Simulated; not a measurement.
# The MXene Zr₃N₂F₂: bands and energy distribution curves

The MXene sheet Zr₃N₂F₂, relaxed in the plane (a = 3.241 Å in the plane). On the left, the states along lines of the zone; on the right, cuts at fixed wave vector, each scaled to its own maximum. Computed with PBE (a plane-wave cutoff of 420 eV and 12 × 12 × 1 k-points). Zero is the Fermi level.

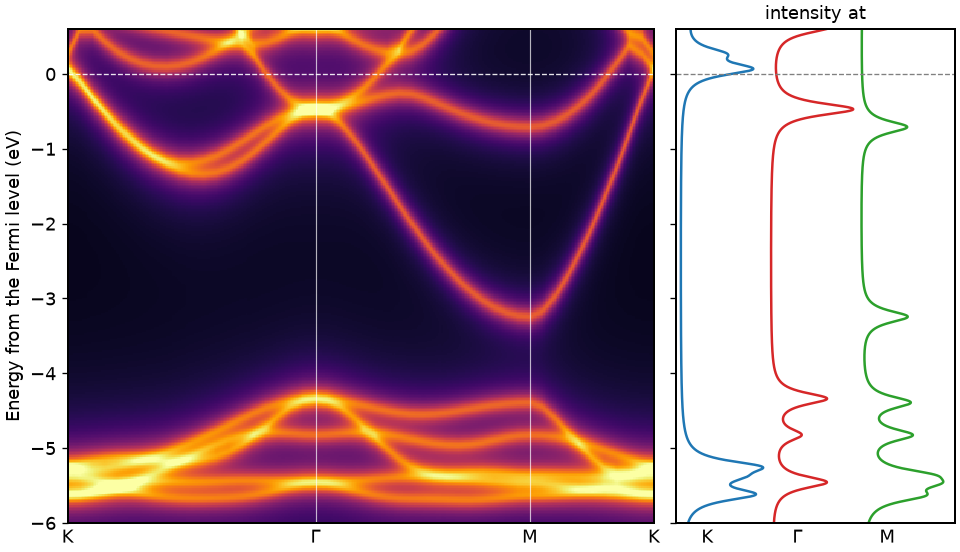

Bands cross the Fermi level on this path, so the sheet is a metal in this calculation. The curve at Γ has its uppermost filled peaks at −0.47 and −4.34 eV.

For this picture levels are drawn 200 meV wide (full width at half height), and joined by number between the computed points, so a crossing can look like a narrow gap; bright means much weight. Kohn–Sham levels stand in for the energies that photoemission would measure, and matrix elements, which fade or hide some bands in a real spectrum, are left out. Photoemission itself sees only the part below zero. The run leaves spins out, which could split the bands at the Fermi level. Spin–orbit coupling is left out.

Run time: 7.6 s on 4 threads of Arm Neoverse V2, shared host (SCF, states at listed k-points, fields at the nuclei and DOS, PBE, Zr3N2F2, 7 atoms, k-mesh 12×12×1, cutoff 420 eV).
